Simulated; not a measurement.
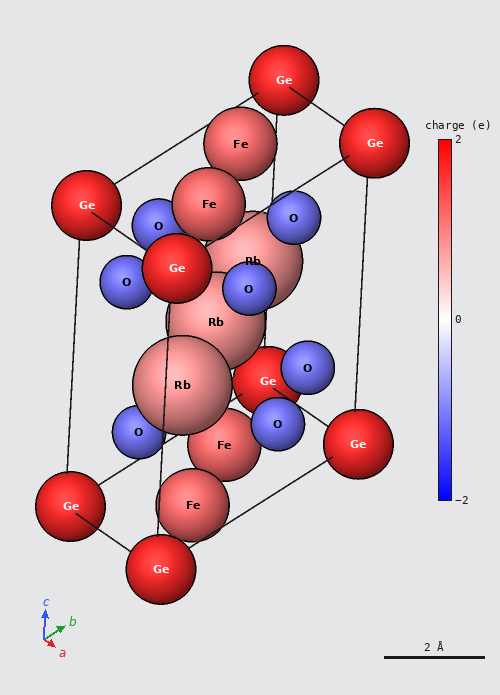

Spheres-only drawing of the structure, looking slightly off an axis. The simulation cell is drawn as a box. The atoms of this Rb₃Fe₂GeO₆ cell are coloured by their Bader charge.

All computed values are from the program, DFT, PAW plane waves, PBE. Settings: a cutoff energy of 420 eV, k-grid 4×4×3, Fermi-Dirac smearing of 0.1 eV, no spin polarisation (a spin-restricted run, not always the ground state). The pressure of the cell is -14 GPa.

Q: Which way does the charge move?

A: Most positive: Ge; most negative: O. Charges: about Rb +0.8 e; Fe +1.1 e; Ge +1.7 e; O -1.1 e.

Where the cell comes from: a generated cell, made by substituting some atoms of a known structure, with the atoms shaken. No relaxation was applied. A calculation with the program used it as input.

At this level of theory the cell isn't at rest (stretched, at -14 GPa and forces up to 3.5 eV/Å), so its distances can differ from those at equilibrium, the more so the softer the solid.

Timing: the run behind this (12 atoms in its input) took 1.7 min of wall time on 2 threads (processor not recorded). The program was a development build.
